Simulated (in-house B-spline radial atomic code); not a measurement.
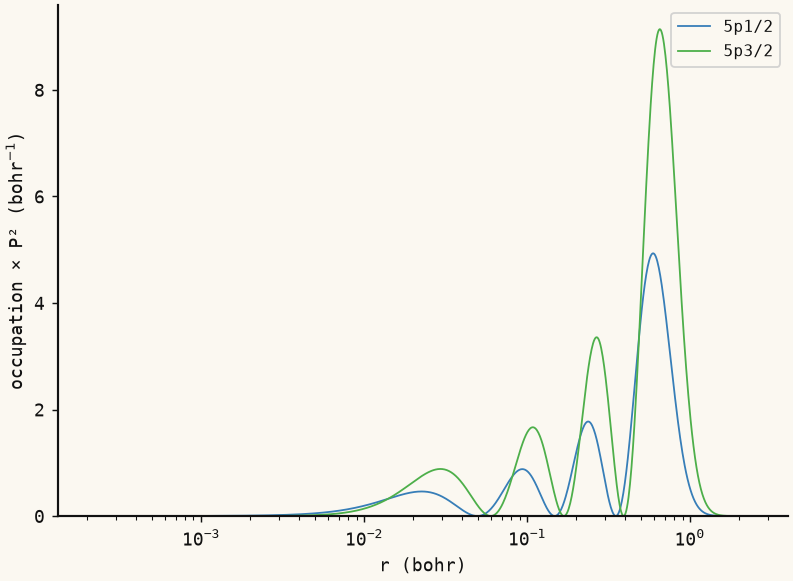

System: Am²⁶⁺ (Z = 95, 69 electrons), configuration [Xe] 4f14 5d1 (open shells shared over both j by 2j + 1). Computed with an in-house B-spline radial code: Dirac-Coulomb OLYP, spherical fractional occupations, Fermi nucleus, basis-set limit.

```
Z = 95
electrons = 69.0
configuration = [Xe] 4f14 5d1
hamiltonian = dirac
method = optx,lyp
spin_polarised = False
nucleus = fermi
rms_radius = 5.9048
mass_number = 243
atomic_mass = 243.061379889
speed_of_light = 137.035999084
```

The plot shows the radial probability densities P² (large components) of 5p3/2 and 5p1/2, each times its occupation.

> Describe it and give its main numbers.

5p1/2: outer maximum at 0.593 bohr, ⟨r⟩ = 0.609 bohr, 3 nodes, eigenvalue −890.8 eV; 5p3/2: outer maximum at 0.654 bohr, ⟨r⟩ = 0.666 bohr, 3 nodes, eigenvalue −808.3 eV.

The run behind this took 1.5 s of wall time on one thread (processor not recorded).
